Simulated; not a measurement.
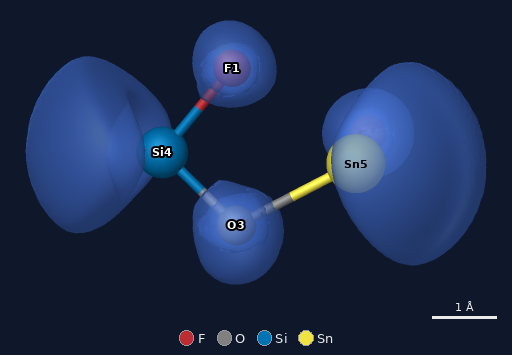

Figure 1: F2OSiSn. Isosurface of the ELF at 0.8 (blue), seen at a tilt. Only the valence region is drawn (cores and ρ < 0.01 e/Å³ removed).

Geometry: PBE-D3(BJ)/def2-SVP; core potentials replace the inner electrons of Sn.

These are results of isolated molecule in a Gaussian basis; Kohn-Sham density functional theory, functional PBE0, not measurements.

```xyz
5

F    -0.4379    1.0774   -1.5570
F     2.1371   -0.6184   -1.7009
O    -0.5172   -1.1435   -0.4165
Si   -1.4547   -0.3676   -1.5131
Sn    1.2261    0.0408   -0.0761
```

Q: What do the ELF domains correspond to?

A: The ELF exceeds this value in one lobe on Si, pointing away from the bonds (lone pairs), one lobe on Sn, pointing away from the bonds (lone pairs), two regions wrapped around F (the valence shell of each) and one region wrapped around O (its valence shell).

Values along some short contacts:
Si–O (1.64 Å): the ELF peaks at about 0.85 between the atoms; a shared but strongly polarised pair. Si–F (1.77 Å): the ELF peaks at about 0.85 in the valence shell of F, 0.6 Å from its nucleus, and is about 0.50 at the midpoint.

The run behind this (5 atoms in its input) took 16 s (wall time) on one thread of Arm Neoverse V2. Launch command: `dft run input.yaml --threads 1 --pin off --max-ram 2610MiB --events-out events.jsonl --progress --plain --runs-dir runs`. The host was shared, so the time is rough. The program was a development build.
